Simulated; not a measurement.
## Electronic structure of F3NW in real space

Input

```
crystal:
  periodic: [false, false, false]
  atoms:
    - {symbol: W, position_ang: [0.000301, -0.000544, -0.065800]}
    - {symbol: N, position_ang: [-0.007250, 0.013155, 1.584814]}
    - {symbol: F, position_ang: [1.808616, -0.002367, -0.498094]}
    - {symbol: F, position_ang: [-0.902361, 1.559143, -0.523454]}
    - {symbol: F, position_ang: [-0.899297, -1.569386, -0.497476]}
basis:
  gaussian: {orbitals: def2-TZVP, initial_orbitals: start.molden}
hamiltonian: {xc: pbe0, dispersion: d4}
scf: {omitted_lower_state_checks: [starts]}
output: {orbitals: {seedname: orbitals}}
```

Run with:

```sh
dft run in.yaml --threads 4 --pin off --events-out ev --progress --plain --max-ram 3916MiB
```

Geometry: PBE0-D4/def2-SVP; core potentials replace the inner electrons of W.

The calculation used RKS PBE0-D4/def2-TZVP.

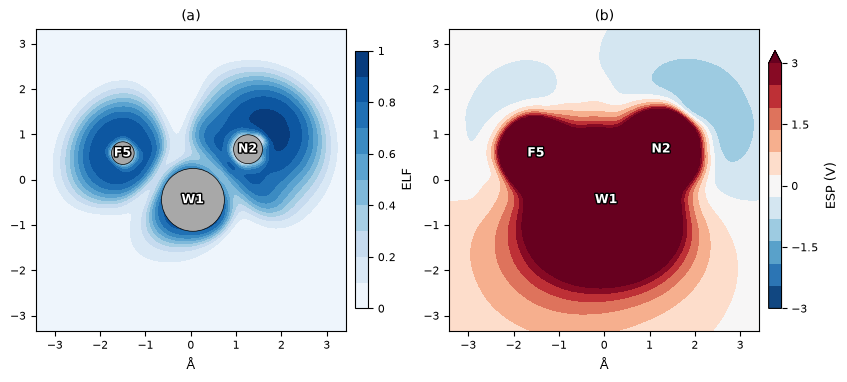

Figure 1. (a) ELF; (b) electrostatic potential on the plane of atoms N2, W1 and F5. Grey discs cover the atomic cores in the ELF map.

### Describe what can be read from this map.

The plane passes through W, N and F nuclei. W–N (1.65 Å): the ELF peaks at about 0.80 in the valence shell of N, 0.5 Å from its nucleus, and drops to about 0.45 between the two atoms. W–F (1.86 Å): the ELF peaks at about 0.80 in the valence shell of F, 0.5 Å from its nucleus, and drops to about 0.25 between the two atoms. In this plane, outside the dense part of the molecule, the potential is most negative (−1.3 V) near N2.

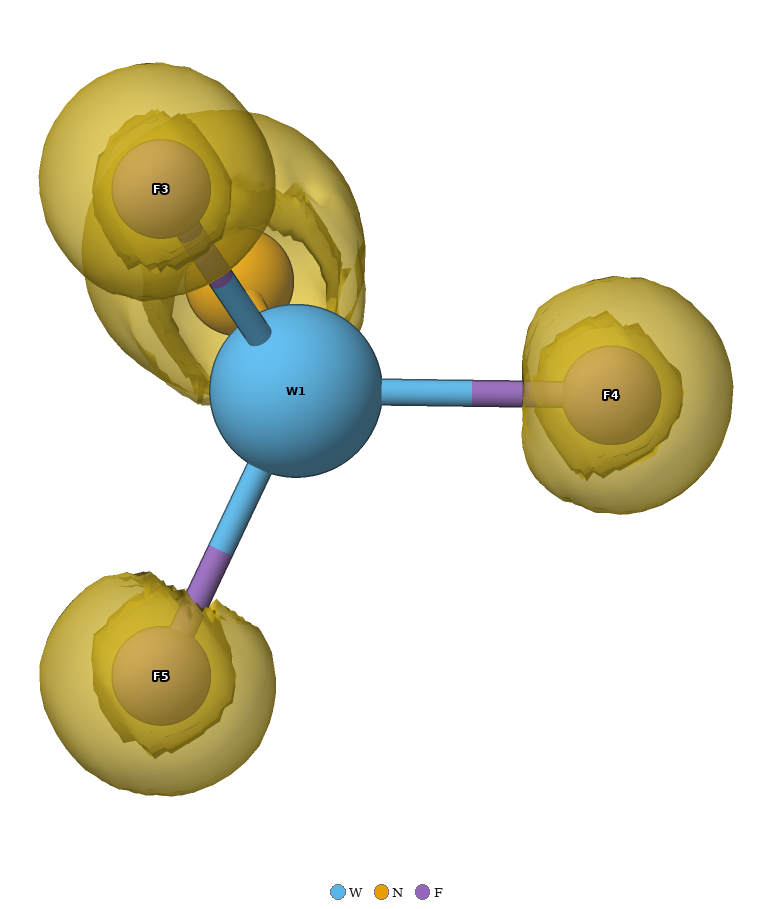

Figure 2. Isosurface of the ELF at 0.8 (yellow), seen at a tilt. Core shells and regions of very low density are left out.

### Where are the electrons localised?

At this value the surface marks out one lobe on N, pointing away from the bonds (lone pairs) and three regions wrapped around F (the valence shell of each).

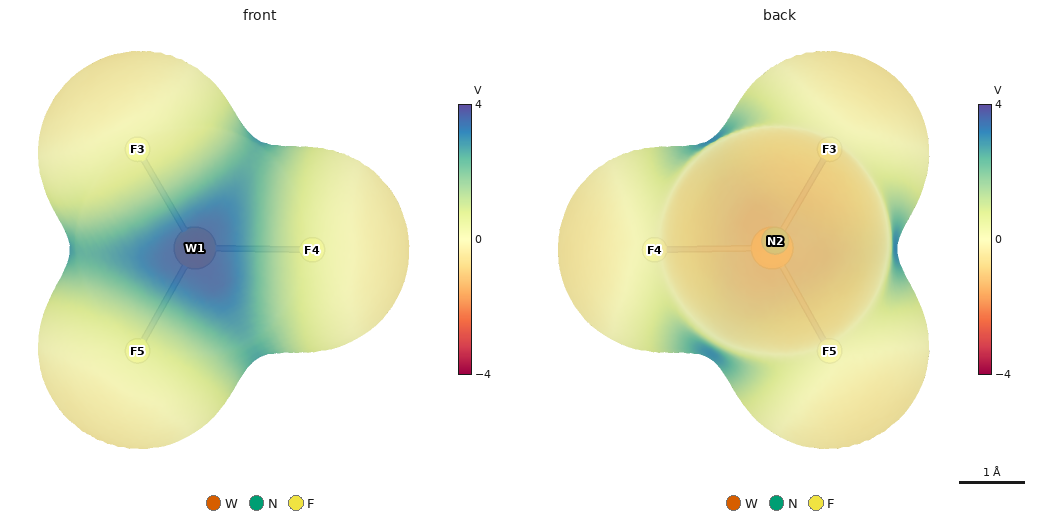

Figure 3. The electrostatic potential painted on the density surface at 0.002 e/bohr³, seen from the front and from behind; red is negative and blue positive.

### Describe the electrostatic potential map.

The most negative region (about −1.2 V, or −28 kcal/mol for a unit charge) lies over N2, the most positive (about +3.6 V, or +83 kcal/mol for a unit charge) over W1. N2 is a likely acceptor of a hydrogen bond.

Cost: the PBE0-D4/def2-TZVP single point behind this (5 atoms in its input) took 1.2 s (wall time) on 4 threads of Arm Neoverse V2. The host was shared with other jobs. The program was a development build.
